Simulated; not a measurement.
CH₆ClNSi

```xyz
10

N    -1.4323    0.4164    0.1727
C    -0.3220    0.0054   -0.6723
Si    1.1108   -0.5882    0.3735
Cl    1.6615    0.9450    1.6444
H    -2.2153    0.7403   -0.3802
H    -1.1576    1.1768    0.7818
H     0.0412    0.7682   -1.3799
H    -0.6287   -0.8570   -1.2779
H     2.2847   -0.9103   -0.4753
H     0.7408   -1.7480    1.2162
```

Geometry: PBE0-D4/def2-TZVP.

All numbers below come from RKS PBE0-D4/def2-TZVPP.

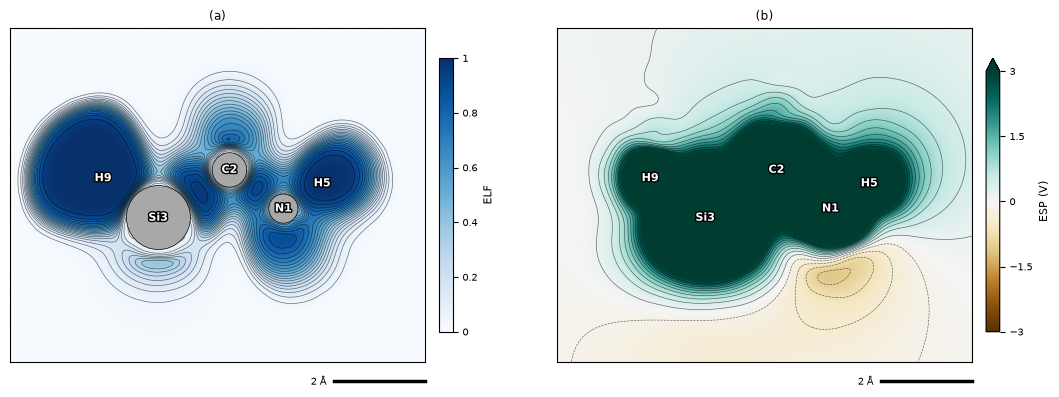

Figure 1. (a) ELF; (b) electrostatic potential on the plane of atoms C2, Si3 and H9. Grey discs cover the atomic cores in the ELF map.

What does the map show?

- The section cuts through N, C, Si and H sites.
- C–N (1.45 Å): the ELF peaks at about 0.90 between the atoms; localised, covalent bonding.
- C–Si (1.87 Å): the ELF peaks at about 0.95 between the atoms; localised, covalent bonding.
- N–H (1.01 Å): the ELF climbs to about 1 towards the hydrogen, as it does in any bond to H (an ordinary covalent bond to hydrogen).
- Si–H (1.48 Å): the ELF climbs to about 1 towards the hydrogen.
- In this plane, outside the dense part of the molecule, the potential is most negative (−1.1 V) near N1.

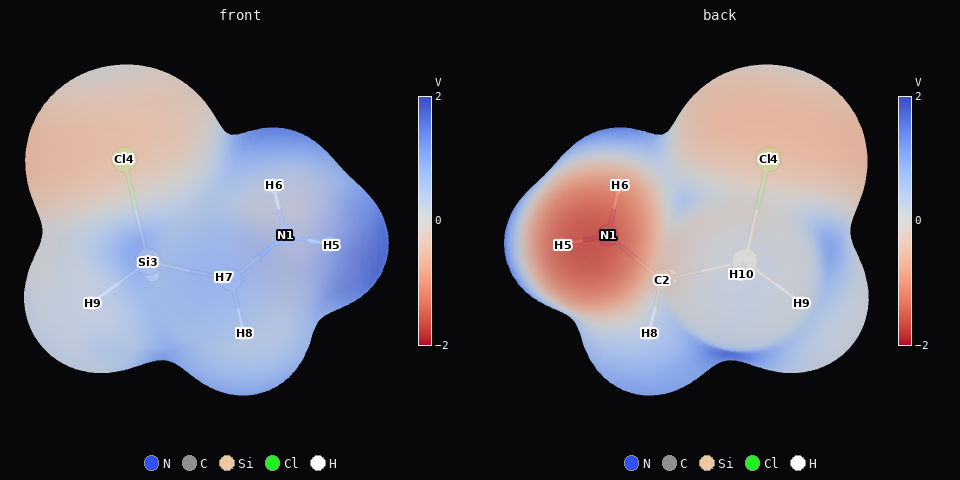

Figure 2. The molecular electrostatic potential painted on the density surface at 0.002 e/bohr³, seen from the front and from behind; the colour scale runs from red (negative) to blue (positive).

Where is the surface potential most negative and most positive?

The most negative region (about −1.6 V) lies over N1, the most positive (about +1.6 V) over Si3 and H5. N1 is a likely acceptor of a hydrogen bond.

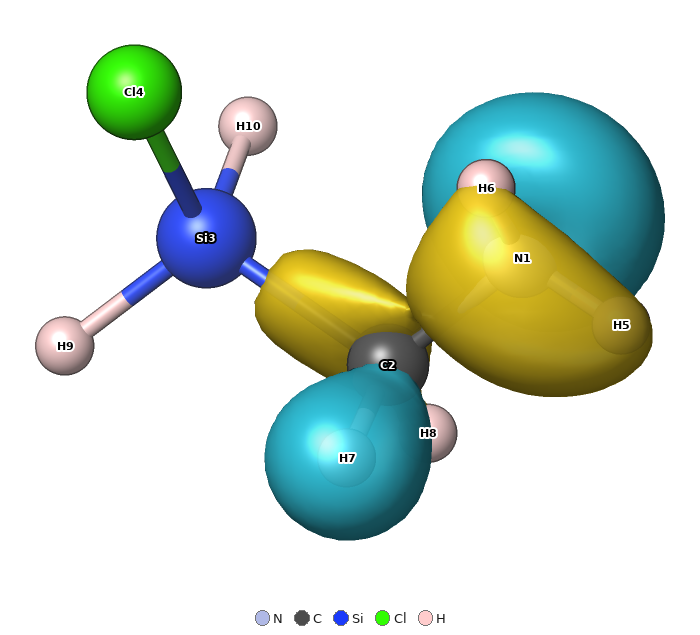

Figure 3. The HOMO at ±0.15 Å⁻³ᐟ² (yellow and cyan are the two phases), seen at a tilt.

Where does this orbital lie, and at what energy?

By Hirshfeld shares it lies mainly on N1 (about 65 %), C2 (about 10 %) and H7 (about 10 %). Its energy is −7.13 eV.

The PBE0-D4/def2-TZVPP single point behind this (10 atoms in its input) needed 2.9 s of wall time on 2 threads of Intel Xeon Platinum 8581C. Command: `dft run in.yaml --threads 2 --pin off --events-out ev --progress --plain --max-ram 4352MiB`. The host was shared, and the program was a development build.
